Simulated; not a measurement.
# Gaps and forces of fluorite-type ZrO2, displaced supercell (96 atoms) up the ladder of functionals, part 3 of 4

What does exact exchange change in fluorite-type ZrO2, displaced supercell (96 atoms)?

Kohn-Sham DFT, PBE, PAW (set soft_2), plane waves.

The cell: 32 Zr and 64 O. Sampling is at Γ alone, for a cell whose shortest periodic width is 10 Å.

So far. Step 5 (Functional LDA): Forces differ from the reference by 86 meV/Å r.m.s., 4.4 % of their size; the pressure by -13 GPa and the gap by -0.088 eV. Step 6 (Functional PBE0): Forces differ from the reference by 135 meV/Å r.m.s., 6.9 % of their size; the pressure by -6.6 GPa and the gap by +2.1 eV. It took 7 min and 20 cycles; the reference's time can't be set against it, since the two runs asked for unlike analyses.

### Step 7. Functional PBEsol

PBEsol restores the gradient expansion of exchange for slowly varying densities and usually gives shorter bonds in solids than PBE.

This step: Kohn-Sham DFT, PBEsol, PAW (set soft_2), plane waves.

File input.yaml:

```yaml
crystal:
  lattice:
    - [10.14, 0.0, 0.0]
    - [0.0, 10.14, 0.0]
    - [0.0, 0.0, 10.14]
  atoms:
    [... the 96 atom lines of step 2 ...]
kpoints:
  mp_grid: { grid: [1, 1, 1] }
hamiltonian:
  xc: pbesol
scf:
  occupations: { method: fixed }
output:
  forces: true
  stress: true
  populations: true
  dos:
    method: { smearing: { sigma: 0.08 } }
    de: 0.1
    projected: { site_lists: { O: [O], Zr: [Zr] } }
  eigenvalues: true
```

The run is started by

```
$ dft run input.yaml --threads 4 --pin off --max-ram 8192MiB --backend cpu --events-out ev --progress --plain --runs-dir out
```

Numbers of over 12 decimals in the logs are rounded to 6 here.

Output:

```text
[...]
Crystal: 96 atoms, lattice volume = 1042.591 Å³
Basis set: ecut = 420 eV, 20341 PW (Γ), exchange–correlation on 144×144×144 points (8 copies of the dense FFT grid, shifted against one another)
Bands: 480, of which v1, the nominal top of the filled ones, is band 384 counted from 1 (383 counted from 0)
Symmetry: 1 space group operations
[...]
k-points: 1
[...]
SCF iter   1: F=—  HF=-168159.792466 eV  |F-HF|=—  |Δ(HF+E_count)|=         —  Δρ=1.40e-2  dr2=1.63e0  ethr=1.77e-3  ⟨swp⟩=5.0  Hψ=1577  notcnv=0  defer=92
[...]
SCF iter   9: F=—  HF=-168159.373712 eV  |F-HF|=—  |Δ(HF+E_count)|=   1.00e-6  Δρ=4.95e-6  dr2=2.29e-7  ethr=1.43e-10  ⟨swp⟩=2.0  Hψ=601  notcnv=0  defer=93
SCF iter  10: F=-168159.373712 eV  HF=-168159.373712 eV  |F-HF|=1.83e-9  |Δ(HF+E_count)|=   9.63e-9  Δρ=1.58e-6  dr2=2.11e-8  ethr=1.30e-11  ⟨swp⟩=14.0  Hψ=2455  notcnv=0
SCF 1 converged in 10 iterations: F = -168159.373712 eV  dr2 = 2.11e-8
[...]
SCF converged after 10 iterations
Free energy (F): -168159.373712 eV
[...]
Internal energy: -168159.373712 eV  (E = F + TS)
E sigma→0 (E₀):  -168159.373712 eV
Fermi energy:    13.011699 eV
[...]
Σ components = -168159.373712   (vs F -168159.373712, Δ=0.00e0)
--- Forces (eV/Å), atoms counted from 1 ---
  atom   1  Zr    -0.56812581    -2.16624799    -0.00758580
  atom   2  O     -0.93771521     0.74004729     1.73959620
  atom   3  O     -1.30284551     0.42314662    -0.56096670
  atom   4  Zr     0.70701682    -0.05401016     0.48797238
[...]
atom  96  O      2.57238264     0.61178966     0.18404087
  max |Σ_I F_I| component: 9.75e-6 eV/Å
--- Stress (GPa, compression-positive) ---
        6.762533       0.730094      -1.241822
        0.730094       7.057609       0.640483
       -1.241822       0.640483       7.094615
  P = ⅓ Tr σ = 6.9716 GPa (69.716 kbar)
--- Band table (eV) ---
[...]
--- Löwdin populations: 96 sites ---
  site symbol       q [e]
     0     Zr     10.6137
     1      O      6.6475
     2      O      6.7063
[...]
95      O      6.6832
  spilling = 0.004640 (of n_electrons = 768.000000)
```

The job ended after 26 s (4 threads of Arm Neoverse V1, shared host; peak memory 1.7 GiB; 100 s of CPU time).

Forces differ from the reference by 54 meV/Å r.m.s., 2.8 % of their size; the pressure by -7.6 GPa and the gap by -0.050 eV.

### Step 8. Functional B3LYP

B3LYP mixes in a fifth of exact exchange at all ranges, with LYP correlation.

This step: Kohn-Sham DFT, B3LYP, PAW (set soft_2), plane waves.

input.yaml: that of step 7 with these lines changed.

```diff
@@ -10,3 +10,3 @@
 hamiltonian:
-  xc: pbesol
+  xc: b3lyp
 scf:
```

Output:

```text
[...]
Crystal: 96 atoms, lattice volume = 1042.591 Å³
Basis set: ecut = 420 eV, 20341 PW (Γ), exchange–correlation on 144×144×144 points (8 copies of the dense FFT grid, shifted against one another)
Bands: 480, of which v1, the nominal top of the filled ones, is band 384 counted from 1 (383 counted from 0)
Symmetry: 1 space group operations
[...]
k-points: 1
[...]
SCF iter   1: F=—  HF=-170778.591297 eV  |F-HF|=—  |Δ(HF+E_count)|=         —  Δρ=2.71e-2  dr2=6.18e0  ethr=1.77e-3  ⟨swp⟩=8.0  Hψ=2207  notcnv=0
[...]
SCF iter   6: F=—  HF=-170777.169387 eV  |F-HF|=—  |Δ(HF+E_count)|=   1.87e-4  Δρ=3.38e-4  dr2=5.61e-4  ethr=4.67e-7  ⟨swp⟩=3.0  Hψ=1175  notcnv=0
SCF iter   7: F=-170777.169710 eV  HF=-170777.169755 eV  |F-HF|=4.44e-5  |Δ(HF+E_count)|=   3.68e-4  Δρ=1.45e-4  dr2=1.69e-4  ethr=7.31e-8  ⟨swp⟩=3.0  Hψ=1332  notcnv=0
SCF 1 stopped early in 7 iterations: F = -170777.169710 eV  dr2 = 1.69e-4
[...]
Frozen-core exchange: fock
SCF iter   1: F=—  HF=-170856.759954 eV  |F-HF|=—  |Δ(HF+E_count)|=         —  Δρ=1.26e-2  dr2=2.79e0  ethr=2.20e-7  ⟨swp⟩=7.0  Hψ=2855  notcnv=0
[...]
SCF iter   7: F=—  HF=-170856.197599 eV  |F-HF|=—  |Δ(HF+E_count)|=   4.80e-3  Δρ=1.83e-4  dr2=3.42e-4  ethr=1.44e-7  ⟨swp⟩=4.0  Hψ=1411  notcnv=0
SCF iter   8: F=-170856.197492 eV  HF=-170856.197501 eV  |F-HF|=9.58e-6  |Δ(HF+E_count)|=   9.75e-5  Δρ=6.26e-5  dr2=3.33e-5  ethr=4.31e-8  ⟨swp⟩=3.0  Hψ=1152  notcnv=0
SCF 2 stopped early in 8 iterations: F = -170856.197492 eV  dr2 = 3.33e-5
[...]
hybrid outer 1: dexx = +3.842e-1 eV, tail = 2.12e-4 eV
Frozen-core exchange: fock
SCF iter   1: F=—  HF=-170856.196579 eV  |F-HF|=—  |Δ(HF+E_count)|=         —  Δρ=8.05e-5  dr2=7.67e-5  ethr=1.38e-7  ⟨swp⟩=4.0  Hψ=1183  notcnv=0
[...]
SCF iter   6: F=—  HF=-170856.196567 eV  |F-HF|=—  |Δ(HF+E_count)|=   2.79e-7  Δρ=1.79e-6  dr2=2.34e-8  ethr=6.49e-12 (applied; sched 4.67e-12)  ⟨swp⟩=8.0  Hψ=1491  notcnv=0
SCF iter   7: F=-170856.196567 eV  HF=-170856.196567 eV  |F-HF|=4.95e-10  |Δ(HF+E_count)|=   7.28e-9  Δρ=5.48e-7  dr2=3.14e-9  ethr=5.19e-12 (applied; sched 2.88e-12)  ⟨swp⟩=3.0  Hψ=1062  notcnv=0
SCF 3 converged in 7 iterations: F = -170856.196567 eV  dr2 = 3.14e-9
[...]
Free energy (F): -170856.196568 eV
Frozen-core exchange: fock
[...]
Internal energy: -170856.196568 eV  (E = F + TS)
E sigma→0 (E₀):  -170856.196568 eV
Fermi energy:    12.287766 eV
[...]
Σ components = -170856.196568   (vs F -170856.196568, Δ=0.00e0)
--- Forces (eV/Å), atoms counted from 1 ---
  atom   1  Zr    -0.62242143    -2.46955911    -0.09825844
  atom   2  O     -1.08697581     0.85156582     1.93924711
  atom   3  O     -1.52890303     0.46766375    -0.60555565
  atom   4  Zr     0.94196515    -0.06052791     0.48561299
[...]
atom  96  O      2.89339834     0.69249745     0.27091377
  max |Σ_I F_I| component: 4.49e-4 eV/Å
--- Stress (GPa, compression-positive) ---
       14.969798       0.750452      -1.267333
        0.750452      15.284735       0.657097
       -1.267333       0.657097      15.278272
  P = ⅓ Tr σ = 15.1776 GPa (151.776 kbar)
--- Band table (eV) ---
[...]
--- Löwdin populations: 96 sites ---
  site symbol       q [e]
     0     Zr     10.4346
     1      O      6.7369
     2      O      6.7973
[...]
95      O      6.7745
  spilling = 0.004691 (of n_electrons = 768.000000)
```

It took 7 min on 4 threads; peak memory 4.3 GiB; 27 min of CPU time.

Forces differ from the reference by 165 meV/Å r.m.s., 8.4 % of their size; the pressure by +0.58 GPa and the gap by +1.7 eV. It took 7 min and 22 cycles; the reference's time can't be set against it, since the two runs asked for unlike analyses.

### Step 9. Other settings

Changed here: hamiltonian.hubbard.double_counting = "fll" and hamiltonian.hubbard.sites = [{"species": "Zr", "l": "d", "u_eff": 1.0}].

This step: Kohn-Sham DFT, PBE+U, PAW (set soft_2), plane waves.

input.yaml, the sections that differ from step 8:

```yaml
kpoints:
  mp_grid: { grid: [1, 1, 1], shift: [0.0, 0.0, 0.0] }
hamiltonian:
  xc: pbe
  hubbard: { sites: [{ species: Zr, l: d, u_eff: 1.0 }], double_counting: fll }
output:
  forces: true
  stress: true
  populations: true
  dos:
    method: { smearing: { sigma: 0.1 } }
    de: 0.1
    projected: { site_lists: { O: [O], Zr: [Zr] } }
  eigenvalues: true
# crystal, scf: as in step 8
```

Output:

```text
Zr: projections on atomic orbitals take those of the free atom [Ar 3d10] 4s2 4p6 4d2 5s2, of charge +0.00 (hamiltonian.pseudopotentials.projection_atoms); the dataset's partial waves leave at most 4.4e-6 of an orbital's norm unspanned inside its sphere
O: projections on atomic orbitals take those of the free atom [He] 2s2 2p4, of charge +0.00 (hamiltonian.pseudopotentials.projection_atoms); the dataset's partial waves leave at most 1.9e-8 of an orbital's norm unspanned inside its sphere
[...]
Crystal: 96 atoms, lattice volume = 1042.591 Å³
Basis set: ecut = 420 eV, 20341 PW (Γ), exchange–correlation on 144×144×144 points (8 copies of the dense FFT grid, shifted against one another)
Bands: 480, of which v1, the nominal top of the filled ones, is band 384 counted from 1 (383 counted from 0)
Symmetry: 1 space group operations
[...]
k-points: 1
[...]
SCF iter   1: F=—  HF=-170322.095089 eV  |F-HF|=—  |Δ(HF+E_count)|=         —  Δρ=6.92e-2  dr2=5.40e1  ethr=3.10e-3  ⟨swp⟩=4.0  Hψ=1549  notcnv=0  defer=92
[...]
SCF iter  11: F=—  HF=-170313.878985 eV  |F-HF|=—  |Δ(HF+E_count)|=   1.10e-6  Δρ=4.82e-6  dr2=1.68e-7  ethr=3.46e-10  ⟨swp⟩=2.0  Hψ=645  notcnv=0  defer=91
SCF iter  12: F=-170313.878985 eV  HF=-170313.878985 eV  |F-HF|=2.56e-8  |Δ(HF+E_count)|=   5.14e-7  Δρ=2.08e-6  dr2=4.36e-8  ethr=1.30e-11  ⟨swp⟩=15.0  Hψ=2509  notcnv=0
SCF 1 converged in 12 iterations: F = -170313.878985 eV  dr2 = 4.36e-8
[...]
SCF converged after 12 iterations
Free energy (F): -170313.878985 eV
[...]
Internal energy: -170313.878985 eV  (E = F + TS)
E sigma→0 (E₀):  -170313.878985 eV
Fermi energy:    13.269435 eV
[...]
Σ components = -170313.878985   (vs F -170313.878985, Δ=0.00e0)
--- Forces (eV/Å), atoms counted from 1 ---
  atom   1  Zr    -0.60143489    -2.29348918    -0.10309371
  atom   2  O     -0.99290150     0.79699402     1.83665308
  atom   3  O     -1.44221277     0.40501268    -0.56823304
  atom   4  Zr     0.82717022    -0.18216852     0.44791472
[...]
atom  96  O      2.65104290     0.60773837     0.28701745
  max |Σ_I F_I| component: 2.96e-5 eV/Å
--- Stress (GPa, compression-positive) ---
       15.622049       0.728364      -1.309935
        0.728364      15.918877       0.708075
       -1.309935       0.708075      15.920042
  P = ⅓ Tr σ = 15.8203 GPa (158.203 kbar)
--- Band table (eV) ---
[...]
Occupation matrices written to <dir>
--- Löwdin populations: 96 sites ---
  site symbol       q [e]
     0     Zr     10.5416
     1      O      6.6838
     2      O      6.7422
[...]
95      O      6.7192
  spilling = 0.004597 (of n_electrons = 768.000000)
```

The job ended after 33 s (4 threads; peak memory 1.8 GiB; 2 min of CPU time).

Forces differ from the reference by 48 meV/Å r.m.s., 2.5 % of their size; the pressure by +1.2 GPa and the gap by +0.14 eV.

### Step 10. The ladder side by side

Each row is set against the plane-wave reference (Kohn-Sham DFT, PBE, PAW (set soft_2), plane waves; r.m.s. force component 1.95 eV/Å). Times are for 4 threads of Arm Neoverse V1, shared host. The reference's time includes grids, which some other runs skip.

```csv
run,"Δ force, r.m.s. (meV/Å)",share of r.m.s. force (%),Δ pressure (GPa),Δ gap (eV),cycles,time,host memory (GiB)
reference,-,-,-,-,10,34 s,1.7
functional HSE06,130,6.64,-6.73,1.36,21,7.1 min,4.3
functional r2SCAN (500 eV),98.2,5.02,-3.61,0.339,10,54 s,3.1
functional LDA,85.7,4.39,-13.4,-0.0883,10,27 s,1.6
functional PBE0,135,6.91,-6.60,2.12,20,7 min,4.3
functional PBEsol,54.1,2.77,-7.62,-0.0503,10,26 s,1.7
functional B3LYP,165,8.43,0.583,1.72,22,7 min,4.3
"hamiltonian.hubbard.double_counting = "fll" and hamiltonian.hubbard.sites = [{"species": "Zr", "l": "d", "u_eff": 1.0}]",48.1,2.46,1.23,0.144,12,33 s,1.8
```

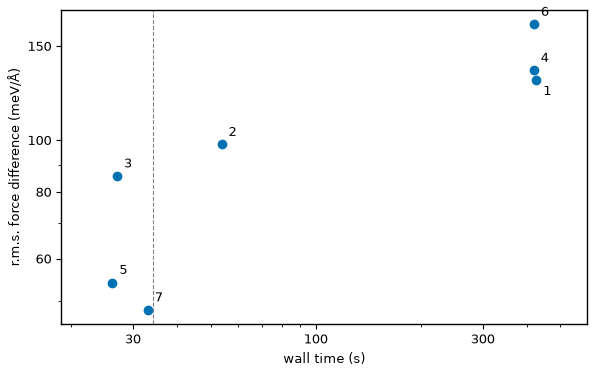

Force difference from the reference against wall time; the dashed line marks the reference's time. Points: 1 functional HSE06; 2 functional r2SCAN (500 eV); 3 functional LDA; 4 functional PBE0; 5 functional PBEsol; 6 functional B3LYP; 7 hamiltonian.hubbard.double_counting = "fll" and hamiltonian.hubbard.sites = [{"species": "Zr", "l": "d", "u_eff": 1.0}].

### Step 11. What the reference run shows

The comparisons rest on this run, so its electronic structure is set out here.

Length of the force by element:

```csv
element,coordination,atoms,mean length of the force (eV/Å),spread,least,most
O,all,64,2.70,1.33,0.475,7.41
Zr,all,32,3.62,1.75,0.675,7.68
```

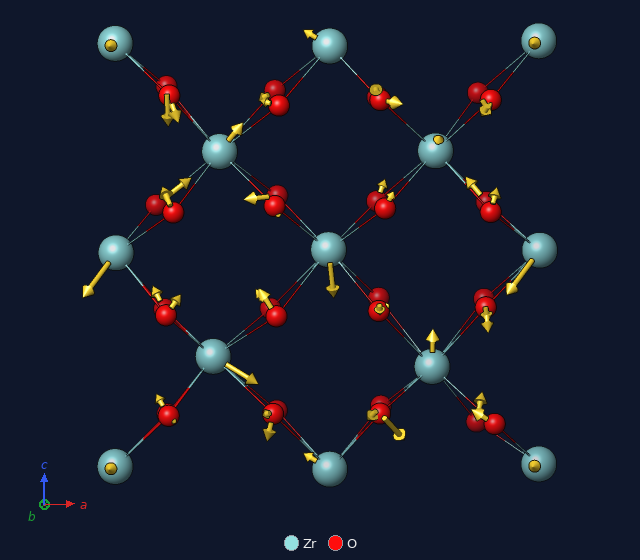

Forces as arrows; the longest in the cell is 7.68 eV/Å. Drawn is a slice 4 Å thick, seen along the normal of the ac plane.

Löwdin charges by element (they lack the spilled electrons, 0.036 e an atom on average):

```csv
element,coordination,atoms,mean charge (e),spread,least,most
O,all,64,-0.672,0.0329,-0.731,-0.590
Zr,all,32,1.45,0.0235,1.39,1.48
```

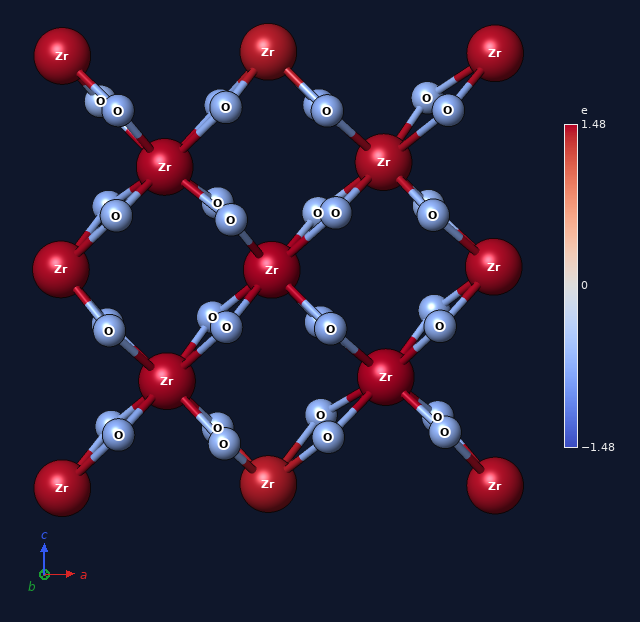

Atoms coloured by Löwdin charge. Drawn is a slice 4 Å thick, seen along the normal of the ac plane.

Density of states as counts of states in windows of 1 eV (from the Fermi level), total and the larger projections:

```csv
from (eV),to (eV),total,O p,Zr d
-14,-8,0.0,0.0,0.0
-8,-7,6.0,4.1,1.5
-7,-6,24.1,16.7,6.3
-6,-5,72.0,51.3,17.7
-5,-4,57.7,43.8,10.7
-4,-3,74.0,61.5,8.1
-3,-2,68.2,58.2,7.1
-2,-1,45.3,40.9,3.2
-1,0,35.4,32.8,1.8
0,1,1.4,1.3,0.1
1,2,2.8,0.4,2.3
2,3,29.8,2.9,26.2
3,4,61.8,6.2,53.7
4,5,45.7,5.9,36.2
```

The curve was stored every 0.10 eV, coarse against its broadening of 0.08 eV, so these counts are rough.

With fixed occupations the program's Fermi level is the highest filled level; weight inside the gap is the broadening of levels at its edges.

Between -26 and -14 eV lie 135 more states.

The stored curve holds about 519 of the 768 electrons; the rest, give or take the few that broadening carries across the Fermi level, lie in deeper levels below its range.

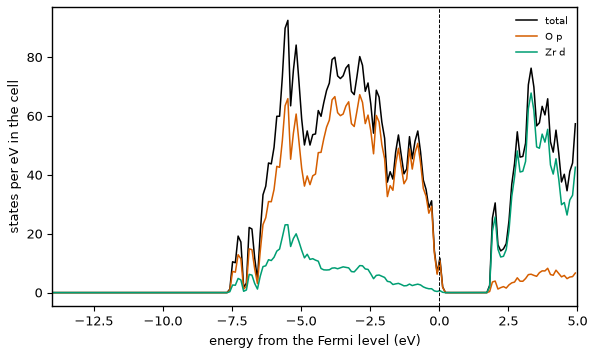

Total and projected density of states, with the broadening of the input.

The levels nearest the highest filled one (over half full), pooled over k-points and spins:

```
level less the highest filled one (eV)  occupation
                                -0.462           2
                                -0.428           2
                                -0.340           2
                                -0.250           2
                                -0.245           2
                                     0           2
                                  1.95           0
                                  1.97           0
                                  2.01           0
                                  2.14           0
                                  2.28           0
                                  2.42           0
```

(Part 3 of 4 ends here.)

[Logs are printed without paths, hosts, clocks, repeated set-up lines and the standing remarks that a program may print on its own settings, such as how far it seeks lower states.]

[Hosts, paths, dates, database ids (printed as entryN), source tags and the programs' standing remarks are cut or masked in the printed files.]
